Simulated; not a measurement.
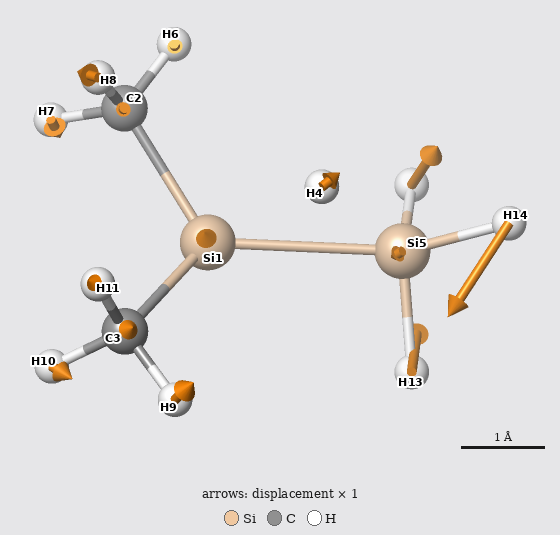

This is a constrained relaxation of C$_{2}$H$_{10}$Si$_{2}$. The starting structure is drawn; orange arrows show the displacements, at their true length. The two geometries are superimposed by the best rigid fit.

Style: ball-and-stick. Shown at a tilt.

The reaction that was planned forms Si1–H4, Si1–Si5 and breaks H4–Si5 (atoms numbered from 1 in input order).

Theory: RKS PBE0-D4/def2-SVP.

The input:
```yaml
crystal:
  periodic: [false, false, false]
  atoms:
    - {symbol: Si, position_ang: [-0.233500, -0.364600, -0.089000]}
    - {symbol: C, position_ang: [-0.512000, -0.612700, 1.789800]}
    - {symbol: C, position_ang: [1.405300, -1.285500, -0.457000]}
    - {symbol: H, position_ang: [0.538800, 1.501700, 0.008300]}
    - {symbol: Si, position_ang: [-0.951600, 1.549700, -1.279000]}
    - {symbol: H, position_ang: [-1.270300, 0.074900, 2.153500]}
    - {symbol: H, position_ang: [-0.852500, -1.621600, 2.011900]}
    - {symbol: H, position_ang: [0.395300, -0.436000, 2.362800]}
    - {symbol: H, position_ang: [1.793600, -0.992000, -1.428100]}
    - {symbol: H, position_ang: [1.261000, -2.363400, -0.475400]}
    - {symbol: H, position_ang: [2.170800, -1.066700, 0.284000]}
    - {symbol: H, position_ang: [-2.320700, 1.594500, -0.747300]}
    - {symbol: H, position_ang: [-0.738100, 1.018300, -2.632300]}
    - {symbol: H, position_ang: [-0.686000, 3.003500, -1.502200]}
basis:
  gaussian: {orbitals: def2-SVP}
hamiltonian: {xc: pbe0, dispersion: d4}
relax: {f_tol: 0.04, max_steps: 150, escape_saddle: false, constraints: [{distance: [0, 3]}, {distance: [0, 4]}, {distance: [3, 4]}]}
```

Launched with:
```bash
dft run in.yaml --threads 8 --pin off --events-out ev --progress --plain --max-ram 19148MiB
```

Which element moves most?

Hydrogen: up to 1.39 Å, against 0.32 Å for silicon.

Describe the change and its energy.

The largest moves after the best rigid fit, 1.39 Å, are those of H13 and H14. Largest moves by element: H 1.39 Å, Si 0.32 Å, C 0.28 Å. Near-neighbour distances that change, for instance: Si5–H13 1.469 → 1.520 Å, Si1–C2 1.915 → 1.871 Å, Si5–H12 1.469 → 1.496 Å, C2–H6 1.086 → 1.100 Å. Among the angles between lasting bonds that change: Si1–Si5–H14 143.9° → 107.4°, Si1–Si5–H13 97.3° → 119.4°, H12–Si5–H13 118.7° → 104.3°. Over 14 accepted moves (15 points after the start) the energy falls by 14.2 kcal/mol. The largest force component left free by the constraints goes from 0.7 to 0.011 eV/Å. The line search rejected the trial step at point 3 of the run, counted from 0. The forces were under the threshold at step 5 (counted from 0), but the run went on from there. The run took 17 s on 8 threads of AMD EPYC 7R13 (shared host).
